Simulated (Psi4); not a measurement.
# MoH₂O₄: single-point calculation (part 2 of 2)

MoH₂O₄, multiplicity 3; OMP2/def2-SVP, UHF (Psi4 1.11). The run did not end well. The geometry is that of the parent species in another charge or spin state. The geometry comes from this level: PBE0-D4/def2-TZVP.

Geometry of the input (Å):
```
O  0.0526  -1.8997  -0.2371
Mo 0.0951  -0.2873  0.2164
O  0.6334  -0.1739  1.7990
O  -1.6283  0.4230  0.0746
O  1.2711  0.6570  -0.8881
H  -2.0301  0.9705  0.7543
H  1.6063  0.3105  -1.7192
```

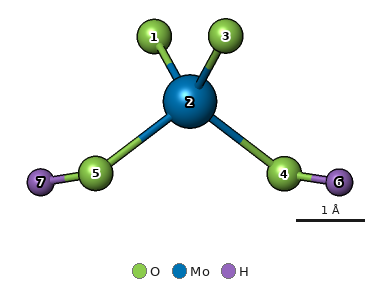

*The structure (ball-and-stick view, seen on its broad side; atoms are numbered from 1 in the order of the input). Sticks mark near contacts.*

### What the program printed, continued
```
 ------------------------------------------------------------------------------------

	total time  =          5 seconds =       0.08 minutes
  Constructing Basis Sets for DFOCC...

   => Loading Basis Set <=

    Name: (DEF2-SVP AUX)
    Role: JKFIT
    Keyword: DF_BASIS_SCF

   => Loading Basis Set <=

    Name: (DEF2-SVP AUX)
    Role: RIFIT
    Keyword: DF_BASIS_CC

  Module DFOCC Options:
  ----------------------------------------------------------------------------
  ACTIVE                        => (empty)
  BASIS_RELATIVISTIC            => (empty)
  BENCH                         => (empty)
  CC_DIIS_MAX_VECS              => (empty)
  CC_DIIS_MIN_VECS              => (empty)
  CC_LAMBDA                     => (empty)
  CC_MAXITER                    => (empty)
  CC_TYPE                       => (empty)
  CHOLESKY                      => FALSE           !
  CHOLESKY_TOLERANCE            => (empty)
  CI_TYPE                       => (empty)
  COMPUT_S2                     => (empty)
  CUBEPROP_BASIS_FUNCTIONS      => (empty)
  CUBEPROP_FILEPATH             => (empty)
  CUBEPROP_ISOCONTOUR_THRESHOLD => (empty)
  CUBEPROP_ORBITALS             => (empty)
  CUBEPROP_TASKS                => (empty)
  CUBIC_BASIS_TOLERANCE         => (empty)
  CUBIC_BLOCK_MAX_POINTS        => (empty)
  CUBIC_GRID_OVERAGE            => (empty)
  CUBIC_GRID_SPACING            => (empty)
  CUTOFF                        => (empty)
  DDX                           => (empty)
  DEBUG                         => (empty)
  DERTYPE                       => (empty)
  DF_BASIS_CC                   => (empty)
  DIE_IF_NOT_CONVERGED          => (empty)
  DKH_ORDER                     => (empty)
  DOCC                          => (empty)
  DO_DIIS                       => (empty)
  DO_LEVEL_SHIFT                => (empty)
  DO_SCS                        => FALSE           !
  DO_SOS                        => FALSE           !
  E3_SCALE                      => (empty)
  EKT_IP                        => (empty)
  EXTERNAL_POTENTIAL_SYMMETRY   => (empty)
  E_CONVERGENCE                 => 1e-09           !
  FREEZE_CORE                   => (empty)
  FREEZE_CORE_POLICY            => (empty)
  FROZEN_DOCC                   => (empty)
  FROZEN_UOCC                   => (empty)
  HESS_TYPE                     => (empty)
  INTEGRAL_CUTOFF               => (empty)
  INTEGRAL_PACKAGE              => (empty)
  LEVEL_SHIFT                   => (empty)
  LINEQ_SOLVER                  => (empty)
  LITERAL_CFOUR                 => (empty)
  LS_THC_BASIS_TOLERANCE        => (empty)
  LS_THC_DF                     => (empty)
  LS_THC_PRUNING_SCHEME         => (empty)
  LS_THC_RADIAL_POINTS          => (empty)
  LS_THC_SPHERICAL_POINTS       => (empty)
  LS_THC_S_EPSILON              => (empty)
  LS_THC_WEIGHTS_TOLERANCE      => (empty)
  MAT_NUM_COLUMN_PRINT          => (empty)
  MAX_MOGRAD_CONVERGENCE        => (empty)
  MAX_RADIAL_MOMENT             => (empty)
  MBIS_D_CONVERGENCE            => (empty)
  MBIS_MAXITER                  => (empty)
  MBIS_PRUNING_SCHEME           => (empty)
  MBIS_RADIAL_POINTS            => (empty)
  MBIS_SPHERICAL_POINTS         => (empty)
  MOLDEN_WITH_VIRTUAL           => (empty)
  MOLDEN_WRITE                  => (empty)
  MO_DIIS_NUM_VECS              => (empty)
  MO_MAXITER                    => (empty)
  MO_STEP_MAX                   => (empty)
  MP2_AMP_TYPE                  => (empty)
  MP2_OS_SCALE                  => (empty)
  MP2_SOS_SCALE                 => (empty)
  MP2_SOS_SCALE2                => (empty)
  MP2_SS_SCALE                  => (empty)
  MP2_TYPE                      => (empty)
  MP_TYPE                       => (empty)
  NAT_ORBS                      => FALSE           !
  NUM_FROZEN_DOCC               => 4               !
  NUM_FROZEN_UOCC               => (empty)
  NUM_GPUS                      => (empty)
  OCC_ORBS_PRINT                => (empty)
  OEPROP                        => (empty)
  OO_SCALE                      => (empty)
  OPT_METHOD                    => (empty)
  ORBITAL_OPTIMIZER_PACKAGE     => (empty)
  ORB_OPT                       => TRUE            !
  ORB_RESP_SOLVER               => (empty)
  ORTH_TYPE                     => (empty)
  PARENT_SYMMETRY               => (empty)
  PCG_BETA_TYPE                 => (empty)
  PCG_CONVERGENCE               => (empty)
  PCG_MAXITER                   => (empty)
  PCM                           => (empty)
  PE                            => (empty)
  PPL_TYPE                      => (empty)
  PRINT                         => (empty)
  PRINT_NOONS                   => (empty)
  PROPERTIES                    => (empty)
  PROPERTIES_ORIGIN             => (empty)
  PUREAM                        => TRUE            !
  QCHF                          => (empty)
  QC_MODULE                     => (empty)
  RAS1                          => (empty)
  RAS2                          => (empty)
  RAS3                          => (empty)
  RAS4                          => (empty)
  READ_SCF_3INDEX               => (empty)
  REGULARIZATION                => (empty)
  REG_PARAM                     => (empty)
  RELATIVISTIC                  => (empty)
  REMP_A                        => (empty)
  RESTRICTED_DOCC               => (empty)
  RESTRICTED_UOCC               => (empty)
  RMS_MOGRAD_CONVERGENCE        => (empty)
  R_CONVERGENCE                 => (empty)
  SCF_TYPE                      => PK              !
  SCREENING                     => (empty)
  SCS_TYPE                      => (empty)
  SOCC                          => (empty)
  SOS_TYPE                      => (empty)
  TRIPLES_IABC_TYPE             => (empty)
  WFN                           => (empty)
  WFN_TYPE                      => DF-OMP2         !
  WRITER_FILE_LABEL             => (empty)
  ZORA_BASIS_TOLERANCE          => (empty)
  ZORA_NR_DEBUG                 => (empty)
  ZORA_PRUNING_SCHEME           => (empty)
  ZORA_RADIAL_POINTS            => (empty)
  ZORA_SPHERICAL_POINTS         => (empty)

	Warning: cc_lambda option is changed to TRUE
	For this residual convergence, default PCG convergence is:     1.00e-07
	For this energy convergence, default RMS orbital gradient is:     3.16e-07
	For this energy convergence, default MAX orbital gradient is:     2.00e-06

 ==============================================================================
 ==============================================================================
 ==============================================================================

                      DF-OMP2 (DF-OO-MP2)

 ==============================================================================
 ==============================================================================
 ==============================================================================

	MO Hessian type is changed to 'APPROX_DIAG'
	MO spaces...

	 FC   AOCC   BOCC  AVIR   BVIR   FV
	------------------------------------------
	  4    21    19    72     74     0
	Number of basis functions in the DF-HF basis: 599
	Number of basis functions in the DF-CC basis: 352

	Minimum required memory for amplitudes:     52.33 MB

	Computing DF-MP2 energy using SCF MOs (Canonical DF-MP2)...
	=======================================================================
	Nuclear Repulsion Energy (a.u.)    :   226.52977514492855
	DF-HF Energy (a.u.)                :  -367.85186073780795
	REF Energy (a.u.)                  :  -367.85186073780795
	Alpha-Alpha Contribution (a.u.)    :    -0.15606496024521
	Alpha-Beta Contribution (a.u.)     :    -0.74882309336232
	Beta-Beta Contribution (a.u.)      :    -0.16193167102072
	Scaled_SS Correlation Energy (a.u.):    -0.10599887708864
	Scaled_OS Correlation Energy (a.u.):    -0.89858771203478
	DF-SCS-MP2 Total Energy (a.u.)     :  -368.85644732693140
	DF-SOS-MP2 Total Energy (a.u.)     :  -368.82533075917894
	DF-SCS(N)-MP2 Total Energy (a.u.)  :  -368.41153480883600
	DF-MP2 Correlation Energy (a.u.)   :    -1.06681972462824
	DF-MP2 Total Energy (a.u.)         :  -368.91868046243621
	=======================================================================

	Number of alpha independent-pairs:1884
	Number of beta independent-pairs :1778

 ==============================================================================
 ================ Performing DF-OMP2 iterations... ============================
 ==============================================================================
	            Minimizing DF-MP2-L Functional
	            ------------------------------
 Iter       E_total           DE           RMS MO Grad      MAX MO Grad      RMS T2
 ----    ---------------    ----------     -----------      -----------     ----------
	successfully fired up coupled DIIS...
   1     -368.9616901100     -4.30e-02       4.75e-03         1.11e-01        3.36e-05
   2     -368.9800401731     -1.84e-02       3.23e-03         8.51e-02        2.40e-05
   3     -368.9962023109     -1.62e-02       2.10e-03         5.82e-02        3.32e-05
   4     -369.0022521541     -6.05e-03       8.21e-04         2.21e-02        2.57e-05
   5     -369.0038042110     -1.55e-03       4.37e-04         9.78e-03        1.42e-05
   6     -369.0041481334     -3.44e-04       3.19e-04         9.87e-03        5.00e-06
   7     -369.0043291316     -1.81e-04       2.91e-04         9.86e-03        3.58e-06
   8     -369.0045213374     -1.92e-04       2.76e-04         9.75e-03        4.43e-06
   9     -369.0045446094     -2.33e-05       2.79e-04         9.84e-03        6.83e-07
  10     -369.0046838164     -1.39e-04       2.76e-04         9.77e-03        3.43e-06
[... 80 lines of further cycles ...]
  91     -369.0043027540     -4.96e-04       2.48e-04         9.57e-03        1.32e-05
  92     -369.0039215006      3.81e-04       2.67e-04         1.01e-02        9.98e-06
  93     -369.0039324862     -1.10e-05       2.47e-04         9.80e-03        9.08e-06
  94     -369.0039671950     -3.47e-05       2.56e-04         9.90e-03        1.00e-05
  95     -369.0035771768      3.90e-04       2.65e-04         1.01e-02        1.55e-05
  96     -369.0039681322     -3.91e-04       2.47e-04         9.62e-03        1.54e-05
  97     -369.0036306118      3.38e-04       2.64e-04         1.01e-02        1.15e-05
  98     -369.0040417651     -4.11e-04       2.47e-04         9.61e-03        1.36e-05
  99     -369.0036956830      3.46e-04       2.65e-04         1.01e-02        1.08e-05
 100     -369.0041229640     -4.27e-04       2.48e-04         9.62e-03        1.30e-05

 ======================== DF-OMP2 IS NOT CONVERGED IN 100 ITERATIONS ==========

RuntimeError:
Fatal Error: DF-OCC iterations did not converge

Printing out the relevant lines from the Psithon --> Python processed input file:
    core.set_global_option("E_CONVERGENCE", 1e-09)
    core.set_global_option("D_CONVERGENCE", 1e-08)
    core.set_global_option("SCF_TYPE", "pk")
    core.set_global_option("NUM_FROZEN_DOCC", 4)
    core.set_global_option("MAXITER", 100)
--> energy('omp2')

!----------------------------------------------------------------------------------!
!                                                                                  !
! Fatal Error: DF-OCC iterations did not converge                                  !
!                                                                                  !
!----------------------------------------------------------------------------------!

    Psi4 run time: 0:02:44.20
```

### Outcome

```json
{"quantity": "outcome", "value": "not converged"}
{"quantity": "wall time", "value": "2.8 min"}
{"quantity": "peak memory", "value": "0.45 GiB"}
```

### What went wrong

The run did not converge: “Fatal Error: DF-OCC iterations did not converge” Its last values aren't those of a finished run.

Hardware: one thread of Intel Xeon 6975P-C (Granite Rapids). The host was shared with other jobs.
